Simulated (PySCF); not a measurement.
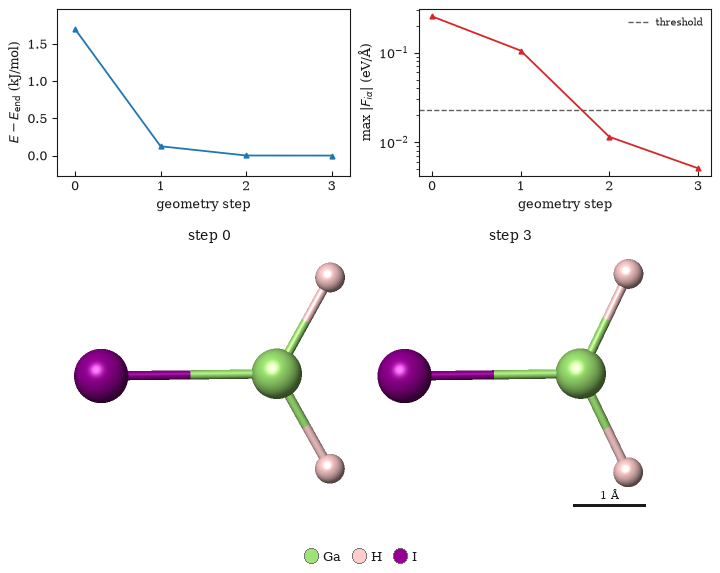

First and last geometry of a relaxation of GaH₂I, with the history of the run. The picture is a ball-and-stick view, seen face on.

The start comes from GFN2-xTB.

Level of theory: PBE0-D3(BJ)/def2-SVP geometry optimisation, gas phase in PySCF. 

> Did the run converge, and what did it change?

It converged. After 3 geometry steps the energy has fallen by 1.70 kJ/mol. Largest force component: 0.25 eV/Å at the start, 0.0051 eV/Å at the end. The atom that moves furthest after the best rigid fit is an H atom (0.064 Å). By element the largest moves are H 0.064 Å, Ga 0.043 Å, I 0.034 Å. Near-neighbour distances that change, for instance: Ga–I 2.486 → 2.495 Å, Ga–H 1.552 → 1.560 Å. Bond angles that change, for instance: H–Ga–H 121.8° → 128.8°, H–Ga–I 119.1° → 115.5°, H–Ga–I 119.1° → 115.7°. The run took roughly 11 core-seconds on a shared host.

```json
{"step": "0", "E − E(0), kJ/mol": "0.00", "largest force component, eV/Å": "0.2529"}
{"step": "1", "E − E(0), kJ/mol": "-1.58", "largest force component, eV/Å": "0.1051"}
{"step": "2", "E − E(0), kJ/mol": "-1.70", "largest force component, eV/Å": "0.0115"}
{"step": "3", "E − E(0), kJ/mol": "-1.70", "largest force component, eV/Å": "0.0051"}
```
